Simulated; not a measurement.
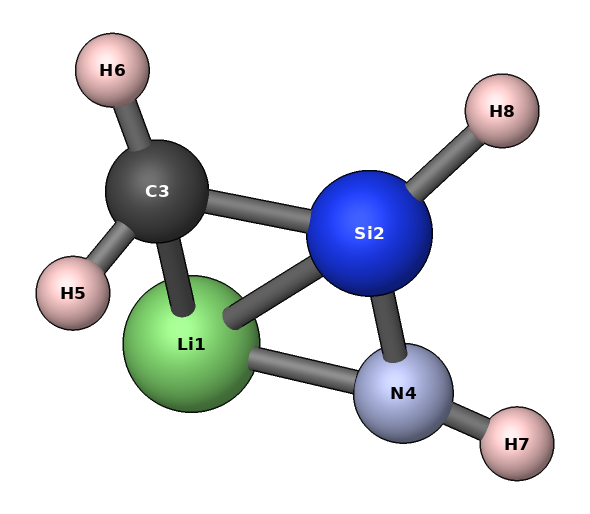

The questions are on Mulliken charges. Computed geometry: PBE0-D4/def2-TZVP optimisation. No frequency run is at hand to confirm it as a minimum. Method: RKS PBE0-D4/def2-TZVP.

Question: Which atom carries the highest charge (most positive or least negative)?

Answer: Li1 (0.75 e).

Question: And the lowest?

Answer: N4 (−0.81 e).

List the Mulliken charges.

```tsv
atom	value (e)
Li1	0.75
Si2	0.37
C3	−0.79
N4	−0.81
H5	0.17
H6	0.14
H7	0.21
H8	−0.03
```

Mulliken values depend strongly on the basis set and can even reverse the polarity of a bond.

The PBE0-D4/def2-TZVP run behind this (8 atoms in its input) took 21 s of wall time on 2 threads of Intel Xeon Platinum 8488C. The host was shared, so the time is rough. The program was a development build.
